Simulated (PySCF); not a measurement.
```xyz
14
charge 0, multiplicity 1
F    -0.4687    1.2186   -0.5852
C    -1.5243    0.3697   -0.4242
F    -2.5447    1.1743   -0.1547
C    -1.3400   -0.4248    0.8007
C    -0.3117   -1.2097    0.9690
C     0.6968   -1.5873   -0.1033
C     1.7082   -0.5204   -0.2333
O     0.9292   -0.9003   -1.3106
H    -1.7053   -0.1553   -1.4233
H    -1.8260   -0.0842    1.7446
H    -0.0439   -1.5451    1.9712
H     1.0355   -2.6052    0.1010
H     2.7679   -0.5977   -0.3059
H     1.3248    0.3379    0.2640
```

Geometry: a frame of a GFN2-xTB molecular-dynamics simulation, not a minimum.

What structure does this define?

The molecule is C5H6F2O. SMILES: `FC(F)/C=C\[C@@H]1CO1`. Independent rings (smallest set): 1 of 3 members. Among its groups: ether, alkene, C–F bond. Coordination, clear cases only: 1 C tetrahedral; 1 C trigonal planar.

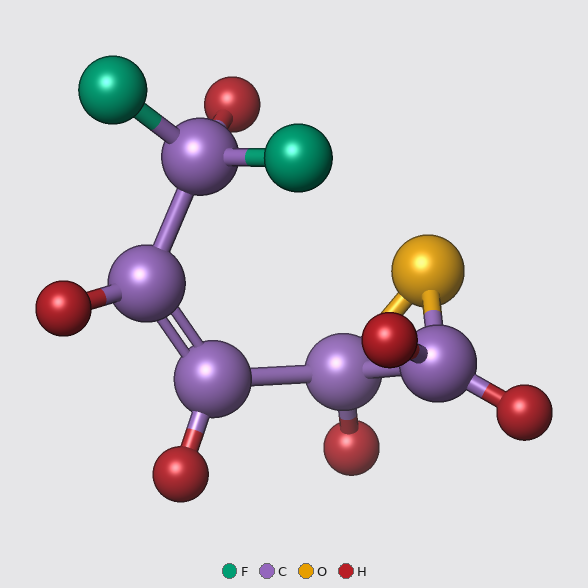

Cost: the PBE0/pcSseg-1 NMR shielding run behind this (14 atoms in its input) took 53 s on one thread of Intel Xeon at 2.5 GHz, with a peak memory of 0.74 GiB. The host was shared with other jobs.
